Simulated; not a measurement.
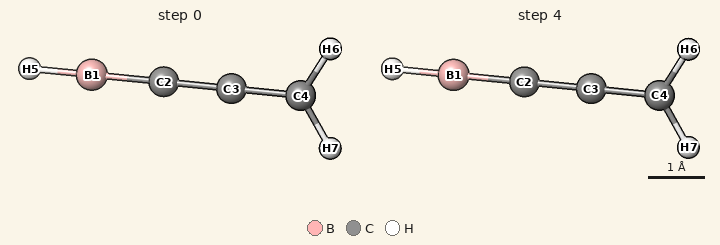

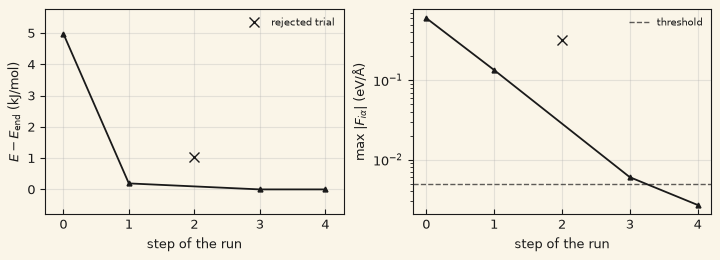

First and last geometry of a relaxation of C$_{3}$H$_{3}$B, with the history of the run. The picture is a ball-and-stick view, seen at a tilt.



The calculation used RKS PBE0-D4/def2-TZVP.

Input file:
```yaml
crystal:
  periodic: [false, false, false]
  atoms:
    - {symbol: B, position_ang: [-2.524894, -0.115103, 0.176583]}
    - {symbol: C, position_ang: [-1.152271, -0.090802, 0.094425]}
    - {symbol: C, position_ang: [0.141157, -0.068758, 0.019790]}
    - {symbol: C, position_ang: [1.462531, -0.046502, -0.055472]}
    - {symbol: H, position_ang: [-3.713657, -0.136102, 0.248659]}
    - {symbol: H, position_ang: [1.973831, 0.210998, -0.997509]}
    - {symbol: H, position_ang: [2.084864, -0.285591, 0.822455]}
basis:
  gaussian: {orbitals: def2-TZVP}
hamiltonian: {xc: pbe0, dispersion: d4}
relax: {f_tol: 0.005, max_steps: 200}
```

Run as
```bash
dft run in.yaml --threads 2 --pin off --events-out ev --progress --plain --max-ram 4352MiB
```

Q: Read the history and describe the run.

A: It converged. H5 moves most after the best rigid fit: 0.053 Å. By element the largest moves are H 0.053 Å, B 0.034 Å, C 0.023 Å. Among the contacts that change: B1–C2 1.375 → 1.355 Å, B1–H5 1.191 → 1.171 Å, C4–H6 1.102 → 1.084 Å, C2–C3 1.296 → 1.278 Å. After 3 accepted moves (4 points after the start) the energy has fallen by 4.98 kJ/mol. Largest force component: 0.61 eV/Å at the start, 0.0027 eV/Å at the end. The line search rejected the trial step at point 2 of the run, counted from 0. Cost: 10 s on 2 threads of Arm Neoverse V2, on a shared host.
